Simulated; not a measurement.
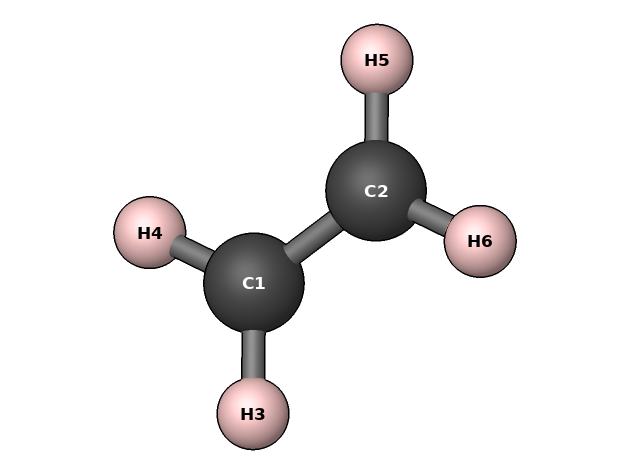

The questions are on Mulliken charges. The computed structure is the end point of a PBE0-D4/def2-TZVP optimisation. No frequency run is at hand to confirm it as a minimum. Properties computed with RKS PBE0-D4/def2-TZVP.

Give the Mulliken charges atom by atom.

| atom | value (e) |
| --- | --- |
| C1 | −0.25 |
| C2 | −0.25 |
| H3 | 0.13 |
| H4 | 0.13 |
| H5 | 0.13 |
| H6 | 0.13 |

Mulliken values depend strongly on the basis set and can even reverse the polarity of a bond.

The PBE0-D4/def2-TZVP relaxation behind this (6 atoms in its input) took 4.1 s on 2 threads (processor not recorded). The program was a development build.
